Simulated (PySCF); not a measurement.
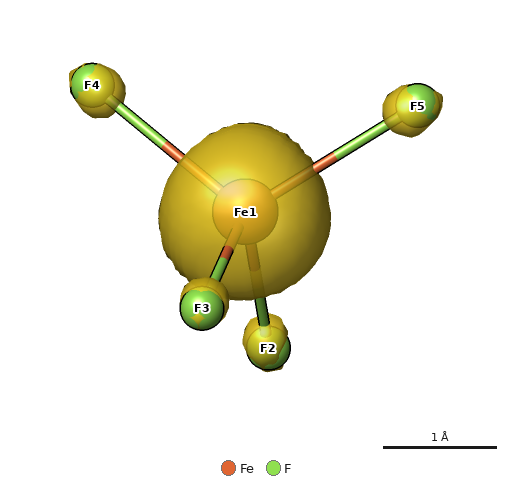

F4Fe (SMILES [F][Fe-]([F])([F])[F]) (charge −1, sextet). Isosurface of the spin density (α minus β) at +0.4 e/Å³ (yellow), seen from one side.

Geometry: PBE0-D3(BJ)/def2-SVP.

Theory: UKS PBE0, IGLO-III on F, def2-TZVP-core on Fe, non-relativistic, mean-field spin-orbit, GIAO in PySCF 2.14.0, density-fitted response routines.

```yaml
atoms:
  - { symbol: Fe, position_ang: [-0.0011, -0.0004, -0.0003] }
  - { symbol: F, position_ang: [-0.0034, -0.0152, 1.8108] }
  - { symbol: F, position_ang: [1.7073, 0.0088, -0.6022] }
  - { symbol: F, position_ang: [-0.8530, 1.4849, -0.5920] }
  - { symbol: F, position_ang: [-0.8497, -1.4781, -0.6163] }
```

**Where is the unpaired spin?**

The unpaired spin (5 electrons) lies mostly on Fe1 (about 4.2), F2 (about 0.2), F3 (about 0.2), F4 (about 0.2) and F5 (about 0.2), in electrons by Hirshfeld's partition.

Timing: the PySCF run behind this (5 atoms in its input) needed 96 s on one thread (processor not recorded).
